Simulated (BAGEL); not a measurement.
# CS2 (carbon disulfide) at HF/STO-3G (density fitting with qzvpp-jkfit)

Aim: the electronic atomisation energy of CS2 (carbon disulfide) at HF/STO-3G (density fitting with qzvpp-jkfit), from 3 runs. 

Program for the calculation: BAGEL 1.2.2.

9 further runs of the same task are left out: 9 set aside as unsound or not needed.

### Step 1. The molecule

CS2 has 3 atoms, charge 0, and is taken as a singlet. As SMILES, `S=C=S`. The shape is that of a PBE0-D4/def2-TZVP optimisation.

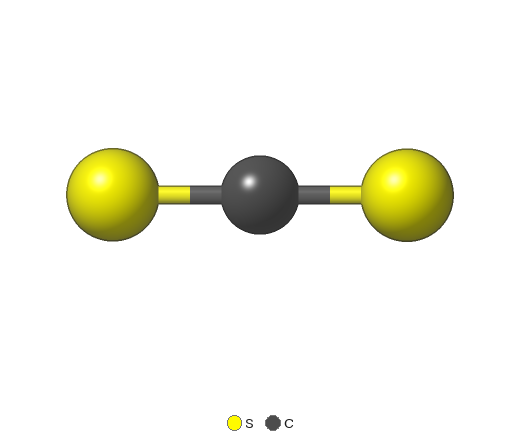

Viewed from a chosen angle; sulfur yellow, carbon dark grey.

### Step 2. The energy at HF/STO-3G (density fitting with qzvpp-jkfit)

Contents of hf.json:

```json
{ "bagel": [

{
  "title": "molecule",
  "basis": "sto-3g",
  "df_basis": "qzvpp-jkfit",
  "angstrom": true,
  "geometry": [
    { "atom": "S", "xyz": [    1.357000,   -0.156000,    0.729100 ] },
    { "atom": "C", "xyz": [    0.000000,    0.000000,    0.000000 ] },
    { "atom": "S", "xyz": [   -1.357000,    0.156000,   -0.729100 ] }
  ]
},
{ "title": "hf" },
{ "title": "print", "file": "orbitals.molden", "orbitals": true }

]}
```

Launch:

```bash
$ BAGEL_NUM_THREADS=1 BAGEL hf.json > hf.out
```

Standard output:

```text
* using 1 threads per process

  ===============================================================
  ===============================================================

  *** Geometry ***

  { "atom" : "S", "xyz" : [      2.564358,     -0.294797,      1.377799 ] },
  { "atom" : "C", "xyz" : [      0.000000,      0.000000,      0.000000 ] },
  { "atom" : "S", "xyz" : [     -2.564358,      0.294797,     -1.377799 ] },

  Number of auxiliary basis functions:      331

  Since a DF basis is specified, we compute 2- and 3-index integrals:
    o Being stored without compression. Storage requirement is 0.001 GB

  Number of basis functions:       23
  Number of electrons      :       38

    * METHOD: MOLECULE                             0.07

  *** RHF ***

  === Nuclear Repulsion ===
   109.3662733863

      * DIIS with orbital gradients will be used.

  === RHF iteration (sto-3g) ===
      0       -823.62719654          0.02564505           0.01
      1       -823.65717669          0.02190522           0.01
      2       -823.72364342          0.00062499           0.01
      3       -823.72377279          0.00006939           0.01
      4       -823.72377403          0.00001884           0.01
      5       -823.72377418          0.00000182           0.01
      6       -823.72377418          0.00000017           0.01
      7       -823.72377418          0.00000001           0.01
      8       -823.72377418          0.00000000           0.01
    * SCF iteration converged.

    * Permanent dipole moment:
           (   -0.000000,     0.000000,    -0.000000) a.u.

    * METHOD: HF                                   0.11

    * METHOD: PRINT                                0.00

  ===============================================================
```

Wall time 0.48 s (1 thread of Intel Xeon Platinum 8488C (Sapphire Rapids), shared host).

### Step 3. The C atom, same level

Contents of hf.json:

```json
{ "bagel" : [

{
  "title" : "molecule",
  "basis" : "sto-3g",
  "df_basis" : "qzvpp-jkfit",
  "angstrom" : "true",
  "geometry" : [
    { "atom" : "C", "xyz" : [    0.000000,    0.000000,    0.000000 ] }
  ]
},
{ "title" : "uhf", "nopen" : 2 },
{ "title" : "print", "file" : "orbitals.molden", "orbitals" : "true" }

]}
```

Run the same way, it converges to -37.19852 Eh (log not shown).

### Step 4. The S atom at the same level

Contents of input.json:

```json
{ "bagel": [

{
  "title": "molecule",
  "basis": "sto-3g",
  "df_basis": "qzvpp-jkfit",
  "angstrom": true,
  "geometry": [
    { "atom": "S", "xyz": [    0.000000,    0.000000,    0.000000 ] }
  ]
},
{ "title": "uhf", "nopen": 2 },
{ "title": "print", "file": "orbitals.molden", "orbitals": true }

]}
```

Run the same way, it converges to -393.13041 Eh (log not shown).

### Step 5. What came out

Level: HF/STO-3G (density fitting with qzvpp-jkfit).

| quantity | value |
| --- | --- |
| molecule: total energy | -823.72377 Eh |
| molecule: dipole moment | 0.00 D |
| molecule: HOMO energy | -6.34 eV |
| molecule: LUMO energy | 6.62 eV |
| molecule: HOMO–LUMO gap | 12.96 eV |
| C atom: total energy | -37.19852 Eh |
| C atom: dipole moment | 0.00 D |
| C atom: ⟨S²⟩ | 2.000 |
| S atom: total energy | -393.13041 Eh |
| S atom: dipole moment | 0.00 D |
| S atom: ⟨S²⟩ | 2.000 |
| electronic atomisation energy | 7.195 eV |

What this shows: Taking the molecule apart into free atoms costs 7.20 eV (694 kJ/mol), before zero-point energy and without spin-orbit coupling. Hartree–Fock lacks the correlation of the bonding pairs, which as a rule makes this value much too low; in minimal bases other errors can mask that. In a minimal basis such a difference can be off by several eV, whatever the method.
